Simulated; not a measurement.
## Nudged elastic band of GeH$_{3}$ClO

- system: GeH$_{3}$ClO
- method: RKS PBE-D4/def2-SVP

It belongs to a series of runs on one base structure; here: band between the two ends. Figures and captions count atoms from 1; the log counts them from 0 in places.

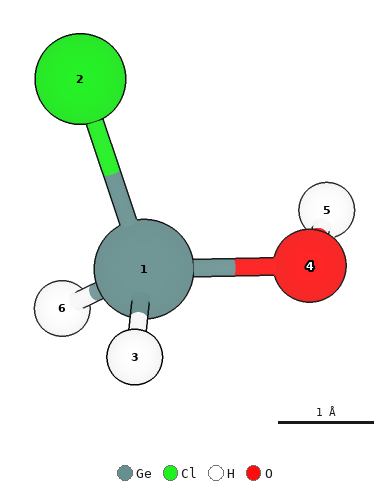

The starting structure (ball-and-stick view, seen at a tilt; atoms are numbered from 1 in the order of the input). Sticks mark near contacts.

Input file
```yaml
crystal:
  periodic: [false, false, false]
  atoms:
    - { symbol: Ge, position_ang: [0.273185, -0.061521, -0.016552] }
    - { symbol: Cl, position_ang: [0.460509, 0.095391, 2.153502] }
    - { symbol: H, position_ang: [1.668855, 0.087411, -0.652196] }
    - { symbol: O, position_ang: [-0.656107, 1.331379, -0.644178] }
    - { symbol: H, position_ang: [-1.561787, 1.347316, -0.28172] }
    - { symbol: H, position_ang: [-0.448755, -1.406877, -0.289956] }
basis:
  gaussian: { orbitals: def2-SVP }
hamiltonian:
  xc: pbe
  dispersion: d4
neb:
  order_check: false
  images: 7
  f_tol: 0.05
  max_iterations: 60
  final_atoms:
    - { symbol: Ge, position_ang: [-0.16499955, -0.37275241, -0.98327217] }
    - { symbol: Cl, position_ang: [1.41153973, -0.10689317, 1.5159112] }
    - { symbol: H, position_ang: [2.38208565, 0.49252467, 0.89175916] }
    - { symbol: O, position_ang: [-0.97560719, 1.25785859, -0.90808208] }
    - { symbol: H, position_ang: [-1.73203874, 1.26045047, -0.29146795] }
    - { symbol: H, position_ang: [-1.1850799, -1.13808914, 0.04405184] }
  initial_path:
    images:
      - { positions_ang: [[0.273185, -0.061521, -0.016552], [0.460509, 0.095391, 2.153502], [1.668855, 0.087411, -0.652196], [-0.656107, 1.331379, -0.644178], [-1.561787, 1.347316, -0.28172], [-0.448755, -1.406877, -0.289956]] }
      - { positions_ang: [[0.20514877, -0.04602792, -0.01273517], [0.68595132, 0.07130367, 2.11499701], [1.68738553, 0.06790358, -0.44738144], [-0.70306664, 1.35920548, -0.62802558], [-1.62175807, 1.31239518, -0.41071245], [-0.5177609, -1.37168099, -0.34724238]] }
      - { positions_ang: [[0.13711255, -0.03053485, -0.00891834], [0.91139363, 0.04721634, 2.07649203], [1.70591606, 0.04839617, -0.24256688], [-0.75002629, 1.38703196, -0.61187315], [-1.68172915, 1.27747436, -0.5397049], [-0.5867668, -1.33648499, -0.40452876]] }
      - { positions_ang: [[0.06907632, -0.01504177, -0.00510151], [1.13683595, 0.02312901, 2.03798704], [1.72444658, 0.02888875, -0.03775232], [-0.79698593, 1.41485845, -0.59572073], [-1.74170022, 1.24255355, -0.66869735], [-0.6557727, -1.30128898, -0.46181514]] }
      - { positions_ang: [[0.0010401, 0.00045131, -0.00128468], [1.36227826, -0.00095832, 1.99948206], [1.74297711, 0.00938133, 0.16706224], [-0.84394557, 1.44268493, -0.57956831], [-1.8016713, 1.20763273, -0.79768979], [-0.7247786, -1.26609298, -0.51910152]] }
      - { positions_ang: [[-0.04046981, -0.09284962, -0.24678156], [1.37459363, -0.02744203, 1.87858934], [1.90275424, 0.13016717, 0.34823647], [-0.87686098, 1.39647834, -0.66169675], [-1.78426316, 1.22083716, -0.67113433], [-0.83985393, -1.23409202, -0.37831318]] }
      - { positions_ang: [[-0.08197973, -0.18615055, -0.49227843], [1.386909, -0.05392574, 1.75769663], [2.06253138, 0.250953, 0.5294107], [-0.90977638, 1.35027176, -0.74382519], [-1.76685502, 1.2340416, -0.54457887], [-0.95492925, -1.20209106, -0.23752484]] }
      - { positions_ang: [[-0.12348964, -0.27945148, -0.7377753], [1.39922436, -0.08040946, 1.63680391], [2.22230851, 0.37173883, 0.71058493], [-0.94269179, 1.30406517, -0.82595363], [-1.74944688, 1.24724603, -0.41802341], [-1.07000457, -1.1700901, -0.0967365]] }
      - { positions_ang: [[-0.16499955, -0.37275241, -0.98327217], [1.41153973, -0.10689317, 1.5159112], [2.38208565, 0.49252467, 0.89175916], [-0.97560719, 1.25785859, -0.90808208], [-1.73203874, 1.26045047, -0.29146795], [-1.1850799, -1.13808914, 0.04405184]] }
```

Hardware: 1 thread of Arm Neoverse V1, 24 GiB of memory available, shared host.

Launch command:
```bash
dft run input.yaml --threads 1 --pin off --max-ram 2048MiB --backend cpu --events-out ev --progress --plain --runs-dir out
```

The program's output
```
Engine: dft, aarch64-unknown-linux-gnu
Functional definition: PBE
  parameter kappa = 0.804
  parameter beta = 0.06672455060314922
  exchange = pbe_x(kappa = kappa, mu = beta*pi^2/3)
  correlation = pbe_c(beta = beta)
863 factors; their error is unknown
mean field evaluation 1: about -71104.0510 eV, gradient 5.8e1 eV
mean field evaluation 2: about -71047.5016 eV, gradient 1.6e2 eV
mean field evaluation 4: about -71109.4378 eV, gradient 1.2e1 eV
mean field evaluation 8: about -71109.7106 eV, gradient 1.4e-1 eV
mean field evaluation 16: about -71109.6595 eV, gradient 3.1e-5 eV
mean field -71109.65946281 eV, -2613.2317853999 hartree, gradient 3.1e-5 eV, S^2 0.000000; 0 other end points of the search recorded, 0 dependent functions left out
the calculation of the forces begins
reference -71109.65949174 eV, -2613.2317864629 hartree; 30, 30 occupied and 49, 49 virtual orbitals, 863 factors
863 factors; their error is unknown
mean field evaluation 32: about -71108.0674 eV, gradient 9.2e-4 eV
mean field -71108.06739325 eV, -2613.1732779227 hartree, gradient 3.3e-5 eV, S^2 0.000000; 0 other end points of the search recorded, 0 dependent functions left out
[... from here on the field's lines of each further geometry are left out, up to the last ...]
NEB iter   1: max|band force component| = 6.070e0 eV/Å  barrier→ = 3.3213 eV  barrier← = 1.7308 eV  Δτ_max = 0.2000 Å  (233 SCF iters)
NEB iter   2: max|band force component| = 2.327e0 eV/Å  barrier→ = 2.3557 eV  barrier← = 0.7651 eV  Δτ_max = 0.1975 Å  (206 SCF iters)
NEB iter   3: max|band force component| = 7.686e-1 eV/Å  barrier→ = 1.9623 eV  barrier← = 0.3717 eV  Δτ_max = 0.1961 Å  (203 SCF iters)
NEB iter   4: max|band force component| = 1.235e0 eV/Å  barrier→ = 2.0526 eV  barrier← = 0.4620 eV  Δτ_max = 0.1006 Å  (196 SCF iters)
NEB iter   5: max|band force component| = 8.101e-1 eV/Å  barrier→ = 1.9644 eV  barrier← = 0.3739 eV  Δτ_max = 0.0974 Å  (184 SCF iters)
NEB iter   6: max|band force component| = 6.332e-1 eV/Å  barrier→ = 1.8630 eV  barrier← = 0.2725 eV  Δτ_max = 0.0994 Å  (187 SCF iters)
NEB iter   7: max|band force component| = 5.171e-1 eV/Å  barrier→ = 1.8267 eV  barrier← = 0.2361 eV  Δτ_max = 0.1003 Å  (181 SCF iters)
NEB iter   8: max|band force component| = 5.207e-1 eV/Å  barrier→ = 1.8549 eV  barrier← = 0.2644 eV  CI = image 4  Δτ_max = 0.1645 Å  (178 SCF iters)
NEB iter   9: max|band force component| = 5.346e-1 eV/Å  barrier→ = 1.9722 eV  barrier← = 0.3817 eV  CI = image 4  Δτ_max = 0.1380 Å  (189 SCF iters)
NEB iter  10: max|band force component| = 5.326e-1 eV/Å  barrier→ = 1.9494 eV  barrier← = 0.3588 eV  CI = image 4  Δτ_max = 0.1037 Å  (181 SCF iters)
NEB iter  11: max|band force component| = 2.118e-1 eV/Å  barrier→ = 1.9484 eV  barrier← = 0.3578 eV  CI = image 4  Δτ_max = 0.0363 Å  (180 SCF iters)
NEB iter  12: max|band force component| = 1.690e-1 eV/Å  barrier→ = 1.9475 eV  barrier← = 0.3569 eV  CI = image 4  Δτ_max = 0.0172 Å  (171 SCF iters)
NEB iter  13: max|band force component| = 7.931e-2 eV/Å  barrier→ = 1.9461 eV  barrier← = 0.3555 eV  CI = image 4  Δτ_max = 0.0129 Å  (170 SCF iters)
the calculation of the forces begins
reference -71108.05151132 eV, -2613.1726942727 hartree; 30, 30 occupied and 49, 49 virtual orbitals, 863 factors
863 factors; their error is unknown
mean field -71107.71409085 eV, -2613.1602942989 hartree, gradient 2.0e-5 eV, S^2 0.000000; 1 other end points of the search recorded, 0 dependent functions left out
the calculation of the forces begins
reference -71107.71411992 eV, -2613.1602953674 hartree; 30, 30 occupied and 49, 49 virtual orbitals, 863 factors
NEB iter  14: max|band force component| = 3.927e-2 eV/Å  barrier→ = 1.9456 eV  barrier← = 0.3550 eV  CI = image 4  Δτ_max = 0.0000 Å  (357 SCF iters)
```

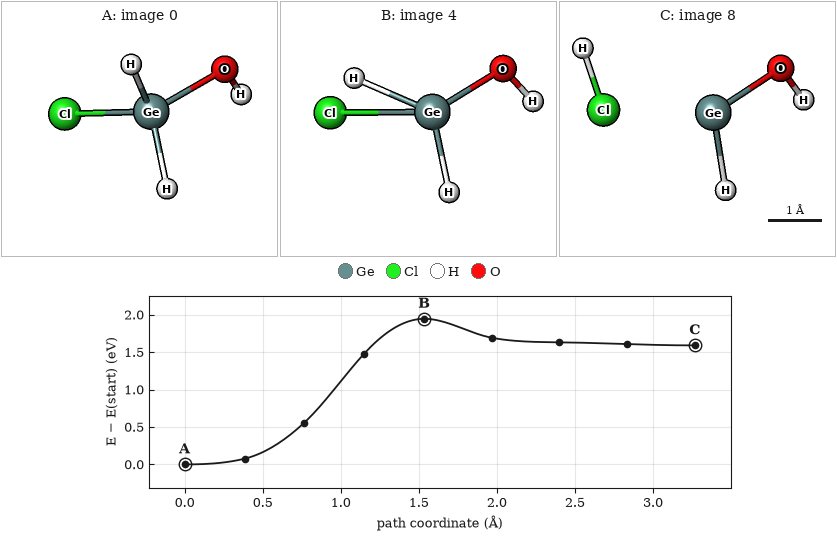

Images of the last band (counted from 0; ball-and-stick, seen at a tilt) above the energy along the path; the line is a cubic interpolation that uses the forces. The highest image is number 4, 1.946 eV above the start and 0.355 eV above the end (the climbing image); the end lies 1.591 eV above the start. The path is 3.27 Å long. The band converged in 14 iterations.

```
Total energy: -71107.82046710 eV, -2613.1642035541 hartree
Atom 0 at     0.236605    -0.053858    -0.510403 Å, force    -0.001798     0.016685    -0.000036 eV/Å
Atom 1 at     1.120056    -0.022882     1.930522 Å, force     0.002002    -0.001348     0.006388 eV/Å
Atom 2 at     1.644374     0.129907     0.322869 Å, force    -0.000344    -0.008438    -0.004591 eV/Å
Atom 3 at    -0.794775     1.404577    -0.669170 Å, force     0.012961    -0.013113    -0.002221 eV/Å
Atom 4 at    -1.727845     1.214827    -0.452445 Å, force    -0.018575     0.006179    -0.001375 eV/Å
Atom 5 at    -0.742516    -1.279472    -0.352473 Å, force     0.005755     0.000035     0.001834 eV/Å
Dipole moment:    -0.319917    -0.192528    -0.378239 e Å
this run last wrote the band of iteration 14 to [file]
```

The last band as extended XYZ (Å, eV, eV/Å)
```
6
Properties=species:S:1:pos:R:3:forces:R:3 image=0 energy=-71109.76599
Ge    0.2732   -0.0615   -0.0166    0.0069  -0.0077  -0.0007
Cl    0.4605    0.0954    2.1535   -0.0020   0.0015   0.0043
H     1.6689    0.0874   -0.6522    0.0001   0.0021  -0.0029
O    -0.6561    1.3314   -0.6442    0.0031   0.0015  -0.0020
H    -1.5618    1.3473   -0.2817   -0.0061   0.0018   0.0016
H    -0.4488   -1.4069   -0.2900   -0.0019   0.0008  -0.0003
6
Properties=species:S:1:pos:R:3:forces:R:3 image=1 energy=-71109.68964
Ge    0.2553   -0.0373   -0.0011    0.0464   0.0148   0.1289
Cl    0.6670    0.0305    2.1441   -0.2895   0.0262   0.1521
H     1.6976    0.0991   -0.5051   -0.0512  -0.0218  -0.4327
O    -0.6741    1.3715   -0.6060    0.0698  -0.0117   0.1001
H    -1.6313    1.2422   -0.4587    0.0733   0.0227   0.0183
H    -0.5786   -1.3129   -0.3043    0.1512  -0.0302   0.0334
6
Properties=species:S:1:pos:R:3:forces:R:3 image=2 energy=-71109.20678
Ge    0.2270   -0.0414   -0.0910    0.0247   0.0970   0.9842
Cl    0.8459    0.0023    2.0547   -0.7990  -0.0097   0.3870
H     1.7328    0.1199   -0.2242    0.1360  -0.0046  -1.4426
O    -0.7256    1.3733   -0.6598    0.1822  -0.1002   0.1607
H    -1.6763    1.2312   -0.4731    0.1446   0.0276  -0.0374
H    -0.6678   -1.2923   -0.3377    0.3115  -0.0102  -0.0519
6
Properties=species:S:1:pos:R:3:forces:R:3 image=3 energy=-71108.28432
Ge    0.2247   -0.0497   -0.2813   -0.0350   0.1005   1.3548
Cl    0.9877   -0.0119    1.9839   -0.8313  -0.0614   0.3219
H     1.7078    0.1311    0.0600    0.3750   0.0421  -1.5297
O    -0.7646    1.3910   -0.6790    0.1347  -0.0536   0.0299
H    -1.7055    1.2225   -0.4657    0.1107   0.0284  -0.0410
H    -0.7142   -1.2899   -0.3490    0.2459  -0.0559  -0.1360
6
Properties=species:S:1:pos:R:3:forces:R:3 image=4 energy=-71107.82044
Ge    0.2366   -0.0539   -0.5104   -0.0018   0.0167   0.0000
Cl    1.1201   -0.0229    1.9305    0.0020  -0.0013   0.0064
H     1.6444    0.1299    0.3229   -0.0003  -0.0084  -0.0046
O    -0.7948    1.4046   -0.6692    0.0130  -0.0131  -0.0022
H    -1.7278    1.2148   -0.4524   -0.0186   0.0062  -0.0014
H    -0.7425   -1.2795   -0.3525    0.0058   0.0000   0.0018
6
Properties=species:S:1:pos:R:3:forces:R:3 image=5 energy=-71108.07398
Ge    0.1826   -0.0977   -0.7560   -0.0608   0.0043  -0.2686
Cl    1.3337    0.0050    1.8789    0.1591  -0.0010   0.0115
H     1.6904    0.1075    0.5599    0.0618   0.0096   0.2812
O    -0.8443    1.3875   -0.7156   -0.0544  -0.0532  -0.0336
H    -1.7535    1.2184   -0.4029   -0.0127  -0.0128   0.0122
H    -0.8731   -1.2278   -0.2954   -0.0931   0.0531  -0.0026
6
Properties=species:S:1:pos:R:3:forces:R:3 image=6 energy=-71108.13454
Ge    0.0536   -0.1604   -0.8479   -0.0027   0.0019  -0.0084
Cl    1.5065    0.0175    1.8730    0.0078  -0.0037   0.0024
H     1.9949    0.1446    0.6612    0.0185   0.0025   0.0140
O    -0.9448    1.3513   -0.8079   -0.0013  -0.0053  -0.0083
H    -1.8206    1.2060   -0.4022   -0.0119   0.0008   0.0019
H    -1.0537   -1.1658   -0.2073   -0.0104   0.0037  -0.0016
6
Properties=species:S:1:pos:R:3:forces:R:3 image=7 energy=-71108.15840
Ge   -0.0559   -0.2508   -0.9074   -0.0154  -0.0072  -0.0132
Cl    1.4398    0.0144    1.7067   -0.0182  -0.0114  -0.0247
H     2.3099    0.2579    0.7728    0.0502   0.0187   0.0315
O    -0.9954    1.3059   -0.8649   -0.0003  -0.0047  -0.0071
H    -1.8263    1.2168   -0.3614   -0.0044   0.0030   0.0076
H    -1.1361   -1.1512   -0.0770   -0.0118   0.0017   0.0059
6
Properties=species:S:1:pos:R:3:forces:R:3 image=8 energy=-71108.17543
Ge   -0.1650   -0.3728   -0.9833   -0.0065   0.0114   0.0052
Cl    1.4115   -0.1069    1.5159    0.0231   0.0133  -0.0164
H     2.3821    0.4925    0.8918   -0.0239  -0.0122   0.0149
O    -0.9756    1.2579   -0.9081   -0.0044  -0.0129   0.0056
H    -1.7320    1.2605   -0.2915    0.0127   0.0001  -0.0062
H    -1.1851   -1.1381    0.0441   -0.0010   0.0004  -0.0031
```

Key numbers

```json
{"quantity": "outcome", "value": "converged"}
{"quantity": "highest image above the start", "value": "1.946 eV"}
{"quantity": "highest image above the end", "value": "0.355 eV"}
{"quantity": "wall time", "value": "3 min"}
{"quantity": "peak memory", "value": "0.14 GiB"}
```

Remarks

Whether the highest image is a saddle point, and of what order, was not checked.
